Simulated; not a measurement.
# P + FNa (NaPF) (quartet): an exchange reaction of three atoms

How does the energy of P + FNa (the system P + FNa), spin multiplicity 4 change over two coordinates at once? A grid of runs gives the map.

Program: an electronic-structure code. Level of theory: UKS BHLYP-D4/def2-TZVPD. These are calculated values, not measurements.

### 1 Reference: P (quartet) by itself

File input.yaml:

```yaml
crystal:
  periodic: [false, false, false]
  atoms:
    - { symbol: P, position_ang: [0.0, 0.0, 0.0] }
magnetization:
  spin_polarized: true
  initial_magnetization: 3
basis:
  gaussian: { orbitals: def2-TZVPD }
hamiltonian:
  xc: { name: BHLYP }
```

Command:

```console
$ dft run input.yaml --threads 1 --pin off --max-ram 2560MiB --backend cpu --events-out ev --progress --plain --runs-dir out
```

Log:

```text
Warning: RAYON_NUM_THREADS=1 ignored (pool sized by the plan → 1); use --threads N
Engine: dft, aarch64-unknown-linux-gnu
Functional definition: BHLYP
  parameter a = 0.5
  exchange = (1 - a)*b88_x + a*exact_x
  correlation = lyp_c
325 factors; their error is unknown
mean field evaluation 1: about -9286.2776 eV, gradient 2.9e0 eV
mean field evaluation 2: about -9286.3169 eV, gradient 1.1e0 eV
mean field evaluation 4: about -9286.3200 eV, gradient 2.6e-2 eV
mean field evaluation 8: about -9286.3897 eV, gradient 5.9e-4 eV
mean field -9286.38972705 eV, -341.2685279280 hartree, gradient 1.7e-5 eV, S^2 3.750579; 0 other end points of the search recorded, 0 dependent functions left out
reference -9286.38982477 eV, -341.2685315192 hartree; 9, 6 occupied and 34, 37 virtual orbitals, 325 factors
Total energy: -9286.38982477 eV, -341.2685315192 hartree
```

Wall time 0.39 s (1 thread of Arm Neoverse V1, shared host); peak memory 0.076 GiB.

### 2 The part NaF alone

File input.yaml:

```yaml
crystal:
  periodic: [false, false, false]
  atoms:
    - { symbol: F, position_ang: [0.0, 0.0, 0.0] }
    - { symbol: Na, position_ang: [2.26, 0.0, 0.0] }
basis:
  gaussian: { orbitals: def2-TZVPD }
hamiltonian:
  xc: { name: BHLYP }
  dispersion: d4
output:
  forces: true
relax:
  f_tol: 0.003
  max_steps: 120
```

Command:

```console
$ dft run input.yaml --threads 1 --pin off --max-ram 2560MiB --backend cpu --events-out ev --progress --plain --runs-dir out
```

Log, shortened:

```text
Warning: RAYON_NUM_THREADS=1 ignored (pool sized by the plan → 1); use --threads N
[...]
[... 1 set-up line as earlier in the session ...]
[...]
561 factors; their error is unknown
[...]
mean field -7133.75734095 eV, -262.1607468454 hartree, gradient 1.4e-5 eV, S^2 0.000000; 0 other end points of the search recorded, 0 dependent functions left out
[...]
reference -7133.75748114 eV, -262.1607519975 hartree; 10, 10 occupied and 65, 65 virtual orbitals, 561 factors
relax step   1: F+E_penalty+E_count = -7133.77112392 eV  Δ(F+E_penalty+E_count) = +0.000e0 eV  max|allowed force component| = 1.831e0 eV/Å  Δτ_max = 0.0000 Å  (30 SCF iters, accepted)
[...]
relax step   4: F+E_penalty+E_count = -7134.18150072 eV  Δ(F+E_penalty+E_count) = -7.208e-3 eV  max|allowed force component| = 4.398e-3 eV/Å  Δτ_max = 0.0170 Å  (32 SCF iters, accepted)
[...]
relax step   5: F+E_penalty+E_count = -7134.18150155 eV  Δ(F+E_penalty+E_count) = -8.352e-7 eV  max|allowed force component| = 9.236e-5 eV/Å  Δτ_max = 0.0002 Å  (21 SCF iters, accepted)
561 factors; their error is unknown
mean field -7134.16805585 eV, -262.1758403398 hartree, gradient 1.5e-5 eV, S^2 0.000000; 1 other end points of the search recorded, 0 dependent functions left out
[...]
reference -7134.16818311 eV, -262.1758450165 hartree; 10, 10 occupied and 65, 65 virtual orbitals, 561 factors
Total energy: -7134.18162881 eV, -262.1763391368 hartree
Atom 0 at     0.172013    -0.000000     0.000000 Å, force    -0.000092    -0.000000    -0.000000 eV/Å
Atom 1 at     2.087987     0.000000    -0.000000 Å, force     0.000092     0.000000     0.000000 eV/Å
Dipole moment:     1.689375    -0.000000    -0.000000 e Å
```

Wall time 7.4 s (1 thread of Arm Neoverse V1, shared host); peak memory 0.12 GiB.

Relaxation path:

| step | energy from step 1 (eV) | largest force component (eV/Å) |
| --- | --- | --- |
| 1 | 0.0000 | 1.8309 |
| 2 | -0.3823 | 0.7155 |
| 3 | -0.4032 | 0.4319 |
| 4 | -0.4104 | 0.0044 |
| 5 | -0.4104 | 0.0001 |

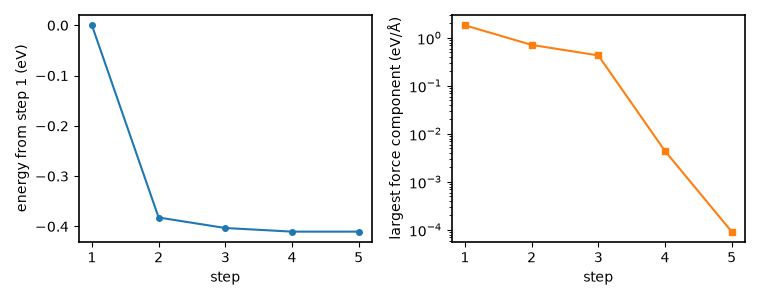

Energy and largest force along the relaxation.

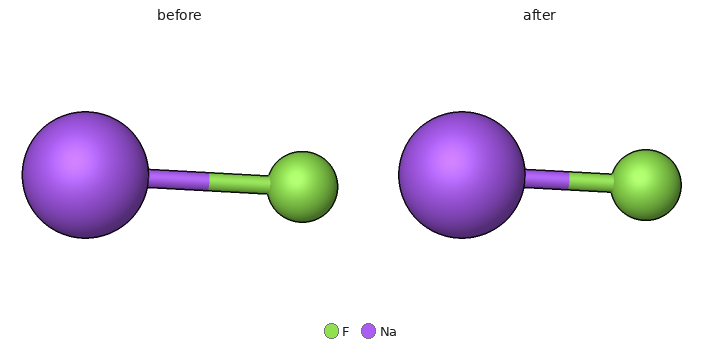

Before and after, at one scale.

The bond:

| bond | before (Å) | after (Å) | change (Å) |
| --- | --- | --- | --- |
| F1–Na2 | 2.260 | 1.916 | -0.344 |

### 3 The grid

The axes are (1) distance P1–F2: 10 values from 1.336 to 3.736 Å; (2) distance F2–Na3: 10 values from 1.808 to 4.208 Å.

Nothing else is relaxed (the angle P1–F2–Na3 is fixed at 90 degrees). Energies count from P far from the relaxed FNa (each part in its own basis). Points are written as (first, second).

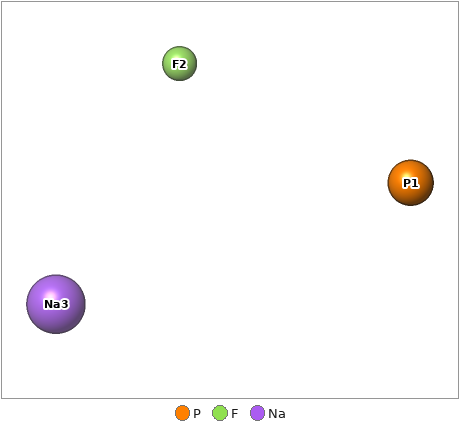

The geometry at (3.736 Å, 3.867 Å).

Of the runs on the grid, 3 are shown in the steps below; the others differ only in the two coordinates.

### 4 Grid point (2.753 Å, 1.946 Å)

File input.yaml:

```yaml
crystal:
  periodic: [false, false, false]
  atoms:
    - { symbol: P, position_ang: [-2.753, 0.0, 0.0] }
    - { symbol: F, position_ang: [0.0, 0.0, 0.0] }
    - { symbol: Na, position_ang: [0.0, 1.946, 0.0] }
magnetization:
  spin_polarized: true
  initial_magnetization: 3
basis:
  gaussian: { orbitals: def2-TZVPD }
hamiltonian:
  xc: { name: BHLYP }
  dispersion: d4
output:
  forces: true
```

Command:

```console
$ dft run input.yaml --threads 1 --pin off --max-ram 2560MiB --backend cpu --events-out ev --progress --plain --runs-dir out
```

Log, shortened:

```text
Warning: RAYON_NUM_THREADS=1 ignored (pool sized by the plan → 1); use --threads N
[...]
[... 1 set-up line as earlier in the session ...]
[...]
886 factors; their error is unknown
[...]
mean field -16420.67779359 eV, -603.4487785793 hartree, gradient 3.8e-5 eV, S^2 3.751756; 0 other end points of the search recorded, 0 dependent functions left out
[...]
reference -16420.67796582 eV, -603.4487849087 hartree; 19, 16 occupied and 99, 102 virtual orbitals, 886 factors
Total energy: -16420.74021894 eV, -603.4510726685 hartree
Atom 0 at    -2.753000     0.000000     0.000000 Å, force     0.056957     0.029381    -0.000000 eV/Å
Atom 1 at     0.000000     0.000000     0.000000 Å, force    -0.015392     0.121293    -0.000000 eV/Å
Atom 2 at     0.000000     1.946000     0.000000 Å, force    -0.041565    -0.150674    -0.000000 eV/Å
Dipole moment:     0.264799     1.563818    -0.000000 e Å
```

Run time: 5.8 s. Hardware: 1 thread of Arm Neoverse V1, shared host; peak memory 0.25 GiB.

Energy on the map's scale: −16 kJ/mol.

### 5 Grid point (3.736 Å, 3.867 Å)

input.yaml: that of step 4 with these lines changed.

```diff
@@ -3,5 +3,5 @@
   atoms:
-    - { symbol: P, position_ang: [-2.753, 0.0, 0.0] }
+    - { symbol: P, position_ang: [-3.736, 0.0, 0.0] }
     - { symbol: F, position_ang: [0.0, 0.0, 0.0] }
-    - { symbol: Na, position_ang: [0.0, 1.946, 0.0] }
+    - { symbol: Na, position_ang: [0.0, 3.867, 0.0] }
 magnetization:
```

Command:

```console
$ dft run input.yaml --threads 1 --pin off --max-ram 2560MiB --backend cpu --events-out ev --progress --plain --runs-dir out
```

Log, shortened:

```text
Warning: RAYON_NUM_THREADS=1 ignored (pool sized by the plan → 1); use --threads N
[...]
[... 1 set-up line as earlier in the session ...]
[...]
886 factors; their error is unknown
[...]
mean field -16417.71501083 eV, -603.3398983210 hartree, gradient 2.4e-5 eV, S^2 3.751152; 4 other end points of the search recorded, 0 dependent functions left out
[...]
reference -16417.71520028 eV, -603.3399052832 hartree; 19, 16 occupied and 99, 102 virtual orbitals, 886 factors
Total energy: -16417.76513612 eV, -603.3417403915 hartree
Atom 0 at    -3.736000     0.000000     0.000000 Å, force     0.155137     0.032680    -0.000000 eV/Å
Atom 1 at     0.000000     0.000000     0.000000 Å, force    -0.123564     1.017213    -0.000000 eV/Å
Atom 2 at     0.000000     3.867000     0.000000 Å, force    -0.031573    -1.049893     0.000000 eV/Å
Dipole moment:     0.183187     3.536757    -0.000000 e Å
```

It took 8.5 s on 1 thread of Arm Neoverse V1, shared host; peak memory 0.24 GiB.

Energy on the map's scale: 271 kJ/mol.

### 6 The run at (3.395 Å, 3.539 Å)

input.yaml: that of step 5 with these lines changed.

```diff
@@ -3,5 +3,5 @@
   atoms:
-    - { symbol: P, position_ang: [-3.736, 0.0, 0.0] }
+    - { symbol: P, position_ang: [-3.395, 0.0, 0.0] }
     - { symbol: F, position_ang: [0.0, 0.0, 0.0] }
-    - { symbol: Na, position_ang: [0.0, 3.867, 0.0] }
+    - { symbol: Na, position_ang: [0.0, 3.539, 0.0] }
 magnetization:
```

Command:

```console
$ dft run input.yaml --threads 1 --pin off --max-ram 2560MiB --backend cpu --events-out ev --progress --plain --runs-dir out
```

Log, shortened:

```text
Warning: RAYON_NUM_THREADS=1 ignored (pool sized by the plan → 1); use --threads N
[...]
[... 1 set-up line as earlier in the session ...]
[...]
886 factors; their error is unknown
[...]
mean field -16418.13216246 eV, -603.3552283609 hartree, gradient 3.6e-5 eV, S^2 3.751584; 0 other end points of the search recorded, 0 dependent functions left out
[...]
reference -16418.13234877 eV, -603.3552352076 hartree; 19, 16 occupied and 99, 102 virtual orbitals, 886 factors
Total energy: -16418.20626328 eV, -603.3579515157 hartree
Atom 0 at    -3.395000     0.000000     0.000000 Å, force     0.232642     0.058009    -0.000000 eV/Å
Atom 1 at     0.000000     0.000000     0.000000 Å, force    -0.176993     1.187517    -0.000000 eV/Å
Atom 2 at     0.000000     3.539000     0.000000 Å, force    -0.055649    -1.245526     0.000000 eV/Å
Dipole moment:     0.229943     3.192987    -0.000000 e Å
```

It took 6 s on 1 thread of Arm Neoverse V1, shared host; peak memory 0.24 GiB.

That is 228 kJ/mol from the zero.

### 7 The map

100 points were computed. Energies in kJ/mol, from P far from the relaxed FNa (each part in its own basis):

```tsv
distance F2–Na3 (Å) ↓, distance P1–F2 (Å) →	1.336	1.474	1.676	1.911	2.172	2.454	2.753	3.067	3.395	3.736
4.208	158	17	5	91	195	254	274	287	296	302
3.867	158	17	4	88	183	228	243	255	264	271
3.539	158	17	3	83	165	195	208	219	228	234
3.225	163	20	3	77	140	156	168	179	187	193
2.926	177	32	10	70	107	114	124	134	142	147
2.644	189	42	16	62	77	76	80	88	94	100
2.383	207	54	20	44	39	35	38	44	49	54
2.148	236	77	30	30	9	0	1	5	9	13
1.946	284	117	56	31	−1	−15	−16	−13	−10	−7
1.808	344	170	96	54	14	−3	−7	−5	−2	1
```

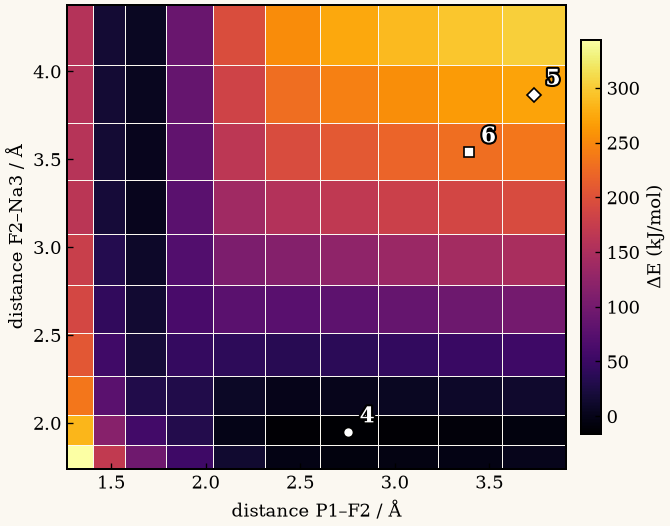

The map; numbers mark the steps of this session that print a point's run. In the figure: one coloured cell a grid point.

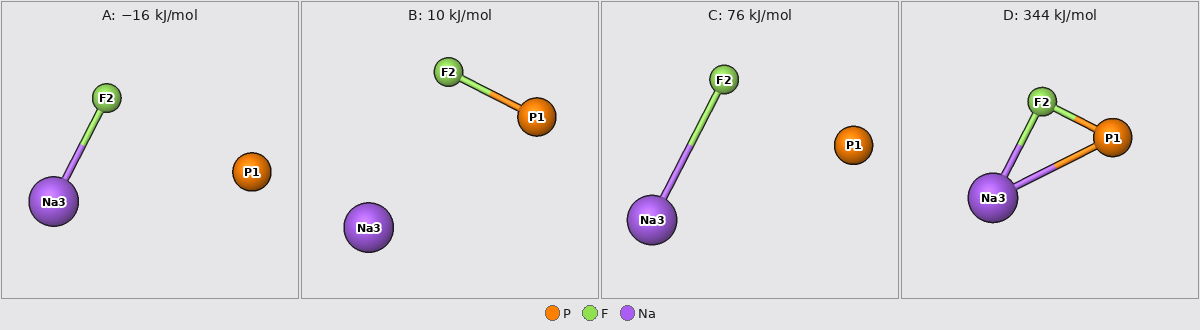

Structures on the grid, at one scale: A at (2.753 Å, 1.946 Å); B at (1.676 Å, 2.926 Å); C at (2.454 Å, 2.644 Å); D at (1.336 Å, 1.808 Å).

On the same grid, largest force on an atom (eV/Å):

```csv
"distance F2–Na3 (Å) ↓, distance P1–F2 (Å) →",1.336,1.474,1.676,1.911,2.172,2.454,2.753,3.067,3.395,3.736
4.208,17.7,5.0,2.4,4.5,3.3,1.3,0.9,0.9,0.9,0.9
3.867,17.7,5.0,2.3,4.4,2.7,1.0,1.0,1.0,1.0,1.1
3.539,17.8,5.1,2.3,4.1,2.1,1.2,1.2,1.2,1.2,1.3
3.225,17.9,5.2,2.2,3.6,1.4,1.4,1.4,1.5,1.5,1.5
2.926,18.0,5.4,2.0,2.8,1.2,1.5,1.6,1.7,1.7,1.7
2.644,18.2,5.6,1.7,1.9,1.4,1.4,1.5,1.7,1.7,1.8
2.383,18.5,6.0,1.2,1.0,1.5,1.7,1.8,1.8,1.9,1.9
2.148,19.0,6.5,1.0,0.8,1.2,1.3,1.4,1.5,1.5,1.5
1.946,19.7,7.2,2.3,1.5,0.9,0.2,0.2,0.2,0.3,0.3
1.808,20.3,7.9,4.3,2.9,2.4,2.0,1.8,1.7,1.7,1.7
```

### 8 What came out

| quantity | value |
| --- | --- |
| lowest point | (2.753 Å, 1.946 Å), −16 kJ/mol |
| highest computed point | (1.336 Å, 1.808 Å), 360 kJ/mol above the lowest |
| largest force on an atom (eV/Å) | 0.2 at (2.753 Å, 1.946 Å) to 20.3 at (1.336 Å, 1.808 Å); 0.2 at the lowest point |
| time for the whole task | 11 min on 1 thread, shared host |

**Reading.** The lowest computed point is at (2.753 Å, 1.946 Å), −16 kJ/mol from P far from the relaxed FNa (each part in its own basis). The highest computed point, (1.336 Å, 1.808 Å), lies 360 kJ/mol above the lowest. Between some neighbouring points the energy changes steeply; a change of electronic state there was not ruled out.
